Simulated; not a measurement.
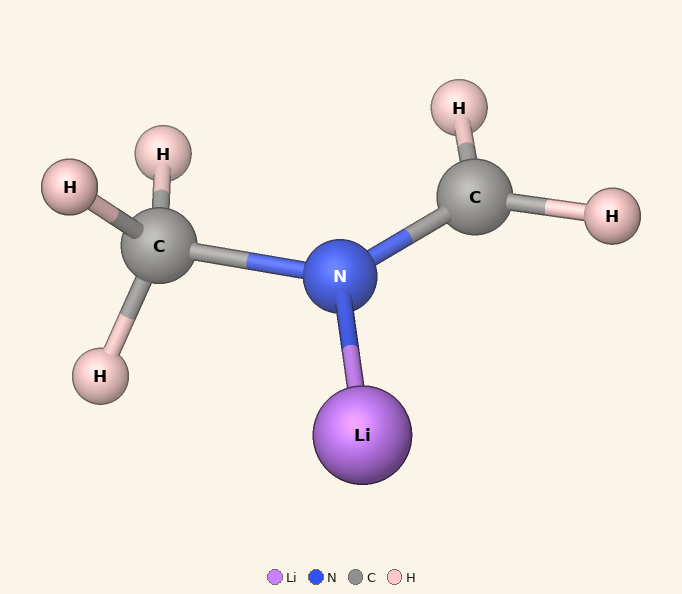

Atoms fade into the background with distance from the viewer. Charge +1, singlet. Computed geometry: PBE0-D4/def2-TZVP optimisation. No frequency run is at hand to confirm it as a minimum.

### Which symmetry elements does this geometry have?

It has 1 mirror plane, so the point group is Cs. The group has 2 operations. The geometry is achiral, and symmetry allows a dipole moment.

The PBE0-D4/def2-TZVP run behind this (9 atoms in its input) took 19 s (wall time) on 2 threads of Arm Neoverse V1. The host was shared with other jobs. The program was a development build.
